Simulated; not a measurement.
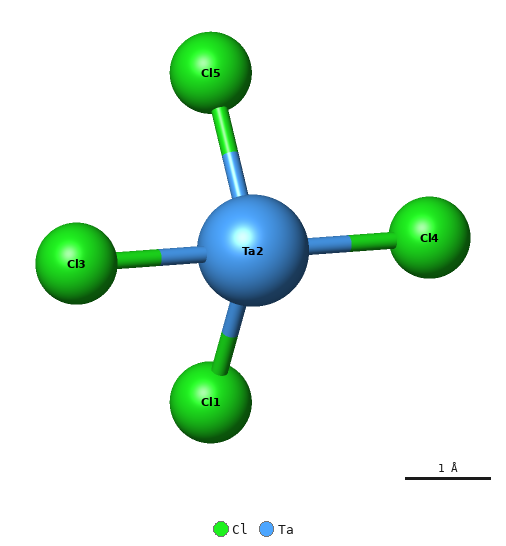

Figure 1. The structure as given in the input (ball-and-stick view, seen at a tilt; atoms are numbered from 1 in the order of the input). Sticks mark near contacts. Bond lengths as drawn: Cl–Ta 2.27 to 2.32 Å.

## Geometry relaxation, with input and output: TaCl4

The run: geometry relaxation of TaCl4, multiplicity 2. Method and program: B3LYP/def2-SVP, UKS, core potentials def2-SVP.

Figures and captions count atoms from 1; the log counts them from 0 in places.

Output:
```
The last accepted step is kept in runs//last_step.txt (removed where the run ends without a failure and the disk answers)
Functional definition: B3LYP
  name "B3LYP"
  parameter a0 = 0.2
  parameter ax = 0.72
  parameter ac = 0.81
  exchange = (1 - a0 - ax)*slater_x + ax*b88_x + a0*exact_x
  correlation = (1 - ac)*vwn_rpa_c + ac*lyp_c
1033 factors; integrals over basis functions are off by at most 2.1e-4 eV
mean field evaluation 1: about -51632.1146 eV, gradient 1.8e1 eV
mean field evaluation 2: about -51617.0405 eV, gradient 6.0e1 eV
mean field evaluation 4: about -51634.0097 eV, gradient 1.9e0 eV
mean field evaluation 8: about -51634.0843 eV, gradient 1.1e-1 eV
mean field evaluation 16: about -51634.0844 eV, gradient 7.6e-5 eV
mean field evaluation 32: about -51633.9522 eV, gradient 1.6e0 eV
mean field -51634.08441908 eV, -1897.5176035618 hartree, gradient 2.1e-5 eV, S^2 0.752479; 6 other end points of the search recorded, 0 dependent functions left out
the calculation of the forces begins
reference -51634.08469864 eV, -1897.5176138355 hartree; 41, 40 occupied and 63, 64 virtual orbitals, 1033 factors
relax step   1: F+E_penalty+E_count = -51634.08441908 eV  Δ(F+E_penalty+E_count) = +0.000e0 eV  max|allowed force component| = 7.889e-1 eV/Å  Δτ_max = 0.0000 Å  (65 SCF iters, accepted)
these checks for a lower state are left out or cut short: starts, cluster_reference, orbital_swaps, neighbouring_geometries, increment
1033 factors; integrals over basis functions are off by at most 1.7e-4 eV
mean field -51634.55363740 eV, -1897.5348470170 hartree, gradient 1.3e-5 eV, S^2 0.752535; 0 other end points of the search recorded, 0 dependent functions left out
the calculation of the forces begins
reference -51634.55392009 eV, -1897.5348574056 hartree; 41, 40 occupied and 63, 64 virtual orbitals, 1033 factors
relax step   2: F+E_penalty+E_count = -51634.55363740 eV  Δ(F+E_penalty+E_count) = -4.692e-1 eV  max|allowed force component| = 7.985e-1 eV/Å  Δτ_max = 0.1961 Å  (42 SCF iters, accepted)
these checks for a lower state are left out or cut short: starts, cluster_reference, orbital_swaps, neighbouring_geometries, increment
1033 factors; integrals over basis functions are off by at most 1.8e-4 eV
mean field -51634.83339269 eV, -1897.5451278344 hartree, gradient 1.9e-5 eV, S^2 0.752229; 0 other end points of the search recorded, 0 dependent functions left out
the calculation of the forces begins
reference -51634.83367758 eV, -1897.5451383039 hartree; 41, 40 occupied and 63, 64 virtual orbitals, 1033 factors
relax step   3: F+E_penalty+E_count = -51634.83339269 eV  Δ(F+E_penalty+E_count) = -2.798e-1 eV  max|allowed force component| = 5.020e-1 eV/Å  Δτ_max = 0.2000 Å  (43 SCF iters, accepted)
these checks for a lower state are left out or cut short: starts, cluster_reference, orbital_swaps, neighbouring_geometries, increment
1033 factors; integrals over basis functions are off by at most 1.8e-4 eV
mean field -51634.99767561 eV, -1897.5511651202 hartree, gradient 1.4e-5 eV, S^2 0.752103; 0 other end points of the search recorded, 0 dependent functions left out
the calculation of the forces begins
reference -51634.99796250 eV, -1897.5511756632 hartree; 41, 40 occupied and 63, 64 virtual orbitals, 1033 factors
relax step   4: F+E_penalty+E_count = -51634.99767561 eV  Δ(F+E_penalty+E_count) = -1.643e-1 eV  max|allowed force component| = 1.982e-1 eV/Å  Δτ_max = 0.2000 Å  (43 SCF iters, accepted)
these checks for a lower state are left out or cut short: starts, cluster_reference, orbital_swaps, neighbouring_geometries, increment
1033 factors; integrals over basis functions are off by at most 1.8e-4 eV
mean field evaluation 64: about -51635.0220 eV, gradient 3.9e-5 eV
mean field -51635.02199971 eV, -1897.5520590145 hartree, gradient 1.9e-5 eV, S^2 0.752106; 0 other end points of the search recorded, 0 dependent functions left out
the calculation of the forces begins
reference -51635.02228715 eV, -1897.5520695774 hartree; 41, 40 occupied and 63, 64 virtual orbitals, 1033 factors
relax step   5: F+E_penalty+E_count = -51635.02199971 eV  Δ(F+E_penalty+E_count) = -2.432e-2 eV  max|allowed force component| = 1.343e-2 eV/Å  Δτ_max = 0.1342 Å  (41 SCF iters, accepted)
these checks for a lower state are left out or cut short: starts, cluster_reference, orbital_swaps, neighbouring_geometries, increment
1033 factors; integrals over basis functions are off by at most 1.8e-4 eV
mean field -51635.02209361 eV, -1897.5520624652 hartree, gradient 1.2e-5 eV, S^2 0.752105; 0 other end points of the search recorded, 0 dependent functions left out
the calculation of the forces begins
reference -51635.02238107 eV, -1897.5520730291 hartree; 41, 40 occupied and 63, 64 virtual orbitals, 1033 factors
relax step   6: F+E_penalty+E_count = -51635.02209361 eV  Δ(F+E_penalty+E_count) = -9.390e-5 eV  max|allowed force component| = 6.183e-4 eV/Å  Δτ_max = 0.0078 Å  (39 SCF iters, accepted)
1033 factors; integrals over basis functions are off by at most 1.8e-4 eV
mean field evaluation 96: about -51635.0221 eV, gradient 2.0e-5 eV
```

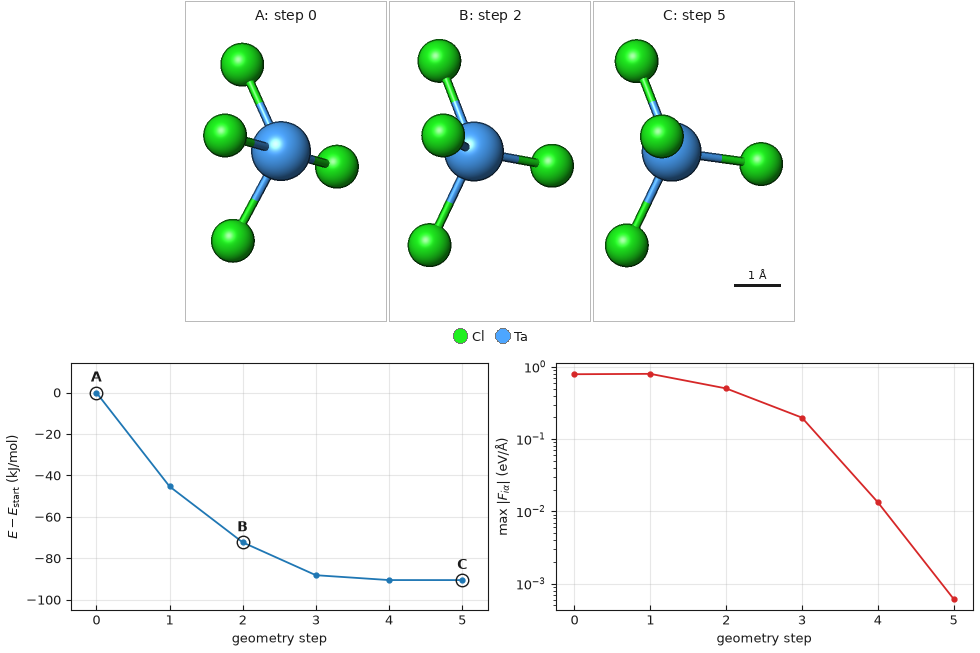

Figure 2. Frames of the relaxation (ball-and-stick view, seen at a tilt) above the curves, on which the letters mark them (the first geometry is step 0 here and step 1 in the log).

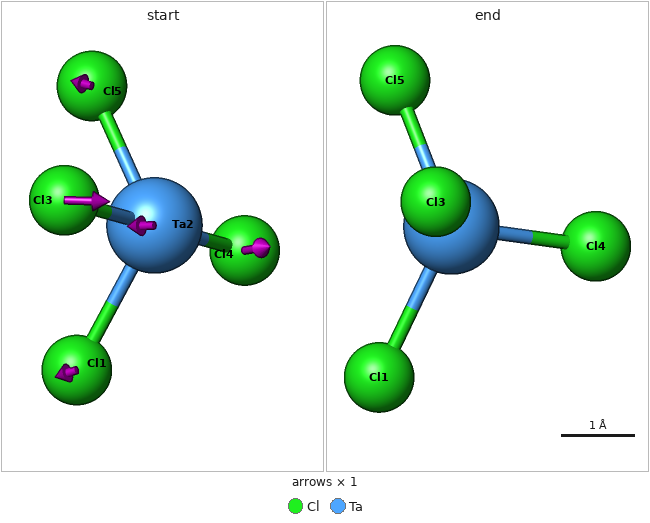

Figure 3. Before (left) and after (right) the relaxation, at one scale (ball-and-stick view, seen at a tilt). The pink arrows give the displacements, at true length. The largest moves after the best rigid fit, 0.64 Å, are those of Cl3 and Cl4. By element the largest moves are Cl 0.64 Å, Ta 0.45 Å. Distances before and after: Cl1–Ta2 2.274 → 2.309 Å, Ta2–Cl3 2.320 → 2.309 Å. Among the angles that change: Cl3–Ta2–Cl4 180.0° → 126.2°, Cl1–Ta2–Cl3 90.0° → 101.8°, Cl1–Ta2–Cl5 120.0° → 126.2°. The energy falls by 90.5 kJ/mol in 5 geometry steps. The largest force component goes from 0.79 to 0.00062 eV/Å. (Atoms are counted from 1 in the order of the input.)

```
mean field -51635.02209361 eV, -1897.5520624652 hartree, gradient 1.2e-5 eV, S^2 0.752105; 5 other end points of the search recorded, 0 dependent functions left out
the calculation of the forces begins
reference -51635.02238107 eV, -1897.5520730291 hartree; 41, 40 occupied and 63, 64 virtual orbitals, 1033 factors
Total energy: -51635.02238107 eV, -1897.5520730291 hartree
Atom 0 at    -0.809864    -2.016826     1.328075 Å, force     0.000361     0.000231    -0.000261 eV/Å
Atom 1 at     0.263222    -0.301390     0.216216 Å, force    -0.000210     0.000244    -0.000176 eV/Å
Atom 2 at    -0.262370    -0.763075    -1.984033 Å, force     0.000060     0.000096     0.000618 eV/Å
Atom 3 at    -0.419978     1.544035     1.423752 Å, force     0.000261    -0.000432    -0.000370 eV/Å
Atom 4 at     2.544910     0.030496     0.096940 Å, force    -0.000472    -0.000139     0.000189 eV/Å
Dipole moment:     0.000035    -0.000036     0.000026 e Å
```

Trajectory as extended XYZ (Å, eV, eV/Å), 6 frames, from step=1 to step=6:
```
5
Properties=species:S:1:pos:R:3:forces:R:3 step=1 energy=-51634.08442
Cl   -0.9459   -1.7323    1.1291   -0.5396  -0.4580   0.2852
Ta    0.0000    0.0000    0.0000    0.6882  -0.7889   0.5657
Cl    0.0886   -1.2997   -1.9198   -0.4046   0.2866  -0.6263
Cl   -0.0889    1.2998    1.9198   -0.4307   0.6700  -0.0599
Cl    2.2621    0.2254   -0.0481    0.6867   0.2903  -0.1647
5
Properties=species:S:1:pos:R:3:forces:R:3 step=2 energy=-51634.55364
Cl   -1.0127   -1.8242    1.1882    0.0455   0.0970  -0.0636
Ta    0.1135   -0.1299    0.0932    0.5409  -0.6194   0.4443
Cl    0.0036   -1.2141   -2.0091   -0.2591   0.6767   0.4191
Cl   -0.1756    1.4108    1.8680   -0.2028  -0.1477  -0.7985
Cl    2.3871    0.2507   -0.0594   -0.1244  -0.0066  -0.0013
5
Properties=species:S:1:pos:R:3:forces:R:3 step=3 energy=-51634.83339
Cl   -0.9122   -1.9004    1.2444    0.0015   0.0261  -0.0176
Ta    0.1664   -0.1906    0.1367    0.3219  -0.3687   0.2645
Cl   -0.1045   -1.0466   -2.0250   -0.1642   0.4262   0.2612
Cl   -0.2772    1.4833    1.7117   -0.1290  -0.0905  -0.5020
Cl    2.4433    0.1475    0.0131   -0.0302   0.0068  -0.0060
5
Properties=species:S:1:pos:R:3:forces:R:3 step=4 energy=-51634.99768
Cl   -0.8624   -1.9738    1.2964    0.0270   0.0116  -0.0066
Ta    0.2351   -0.2692    0.1931    0.0601  -0.0689   0.0494
Cl   -0.2024   -0.8735   -2.0042   -0.0407   0.1535   0.1443
Cl   -0.3662    1.5243    1.5374   -0.0249  -0.0783  -0.1982
Cl    2.5118    0.0854    0.0583   -0.0215  -0.0179   0.0112
5
Properties=species:S:1:pos:R:3:forces:R:3 step=5 energy=-51635.02200
Cl   -0.8026   -2.0189    1.3298   -0.0117  -0.0086   0.0053
Ta    0.2629   -0.3011    0.2160   -0.0007   0.0008  -0.0006
Cl   -0.2661   -0.7571   -1.9840    0.0000  -0.0062  -0.0103
Cl   -0.4233    1.5462    1.4179   -0.0010   0.0073   0.0095
Cl    2.5450    0.0241    0.1013    0.0134   0.0067  -0.0039
5
Properties=species:S:1:pos:R:3:forces:R:3 step=6 energy=-51635.02209
Cl   -0.8099   -2.0168    1.3281    0.0004   0.0002  -0.0003
Ta    0.2632   -0.3014    0.2162   -0.0002   0.0002  -0.0002
Cl   -0.2624   -0.7631   -1.9840    0.0001   0.0001   0.0006
Cl   -0.4200    1.5440    1.4238    0.0003  -0.0004  -0.0004
Cl    2.5449    0.0305    0.0969   -0.0005  -0.0001   0.0002
```

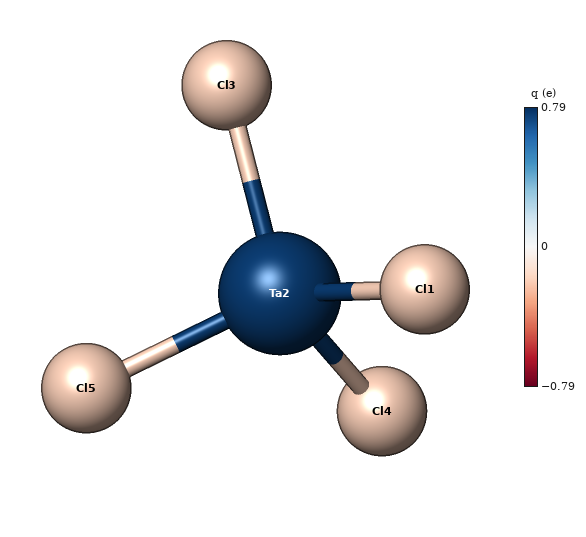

Figure 4. Mulliken charges, as the colour of each atom (ball-and-stick view, seen at a tilt; atoms are numbered from 1 in the order of the input; Mulliken charges depend strongly on the basis). By element: Cl −0.19 and Ta +0.75 e.

The run was set up as follows.

Input:
```yaml
crystal:
  periodic: [false, false, false]
  atoms:
    - symbol: Cl
      position_ang: [-0.945870, -1.732280, 1.129070]
    - symbol: Ta
      position_ang: [-0.000010, 0.000020, -0.000000]
    - symbol: Cl
      position_ang: [0.088620, -1.299730, -1.919800]
    - symbol: Cl
      position_ang: [-0.088890, 1.299790, 1.919770]
    - symbol: Cl
      position_ang: [2.262070, 0.225440, -0.048090]
basis:
  gaussian: {orbitals: def2-SVP}
magnetization: {spin_polarized: true, initial_magnetization: 1}
hamiltonian: {xc: {name: B3LYP}}
relax: {}
```

Run as:
```bash
dft run input.yaml --threads 8 --pin off --max-ram 17400MiB --events-out events.jsonl --progress --plain --runs-dir runs
```

Results in brief:

```tsv
quantity	value
outcome	converged
total energy	−1897.552073 hartree
basis functions	104
largest force	0.001 eV/Å
⟨S²⟩	0.752
SCF solution under orbital rotations	stable
dipole moment	0.00 D
hardware	8 threads of Arm Neoverse V1, 24 GiB of memory available, shared host
wall time	15 s (CPU time 1.8 min)
peak memory	0.4 GiB
```
